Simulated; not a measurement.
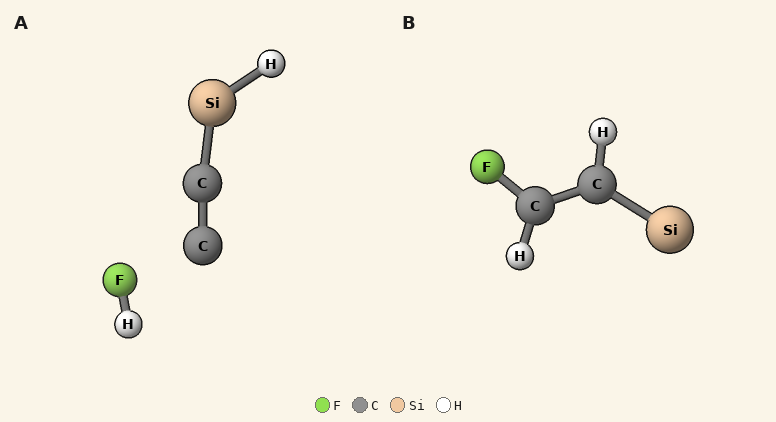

2 stationary structures of one formula. The species has charge +1 and is a spin singlet. Geometries: PBE-D4/def2-SVP. Electronic energies: PBE-D4/def2-SVP, without zero-point energy. No frequency run is at hand to confirm each as a minimum.

**Rank them by energy, lowest first.**

B is lowest (Cs); A lies 4.840 eV above it (Cs).

Cost: of two timed runs behind this (inputs of 6 atoms), the shorter took 18 s of wall time and the longer 23 s, on 2 threads of Arm Neoverse V2. The hosts were shared, so the times are rough. The program was a development build.
